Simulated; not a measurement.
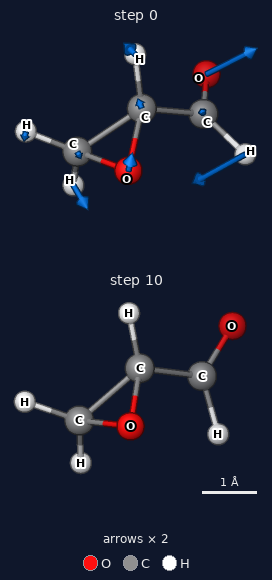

The structure of C3H4O2 (coarse preliminary run) before (top) and after (bottom) a relaxation, at one scale. The blue arrows give the displacements, 2 times their true length.

The picture is a ball-and-stick view, seen at a tilt.

The start comes from a force field.

Level of theory: RKS PBE-D4/def2-SVP.

Input
```yaml
crystal:
  periodic: [false, false, false]
  atoms:
    - {symbol: O, position_ang: [-0.761000, 1.817800, 0.963400]}
    - {symbol: C, position_ang: [-0.200300, 1.347400, 0.022600]}
    - {symbol: C, position_ang: [0.456000, 0.059400, 0.180100]}
    - {symbol: C, position_ang: [-0.148000, -1.215400, -0.140400]}
    - {symbol: O, position_ang: [0.741900, -0.656800, -1.048600]}
    - {symbol: H, position_ang: [-0.122800, 1.843700, -0.968700]}
    - {symbol: H, position_ang: [1.281400, 0.031400, 0.962400]}
    - {symbol: H, position_ang: [0.103500, -2.105200, 0.392300]}
    - {symbol: H, position_ang: [-1.262200, -1.168800, -0.380200]}
basis:
  gaussian: {orbitals: def2-SVP}
hamiltonian: {xc: pbe, dispersion: d4}
relax: {f_tol: 0.03, max_steps: 200}
```

Question: Describe what moved and what it gained.

Answer: The atom that moves furthest after the best rigid fit is H6 (0.73 Å). Largest moves by element: H 0.73 Å, O 0.65 Å, C 0.11 Å. Some distances before and after: C2–C3 1.454 → 1.498 Å, C3–C4 1.447 → 1.488 Å, C4–H8 1.067 → 1.107 Å, C3–H7 1.138 → 1.107 Å. Bond angles that change, for instance: C2–C3–C4 124.6° → 118.4°, O1–C2–C3 118.4° → 124.2°, C3–C4–H9 114.7° → 119.7°. Among other motions, torsion angles change about C2–C3 by about 45°. The energy falls by 9.42 kcal/mol in 9 accepted moves (10 points after the start). Largest force component: 3 eV/Å at the start, 0.0071 eV/Å at the end. The line search rejected the trial step at point 9 of the run, counted from 0. The run took roughly 30 core-seconds on a shared host.
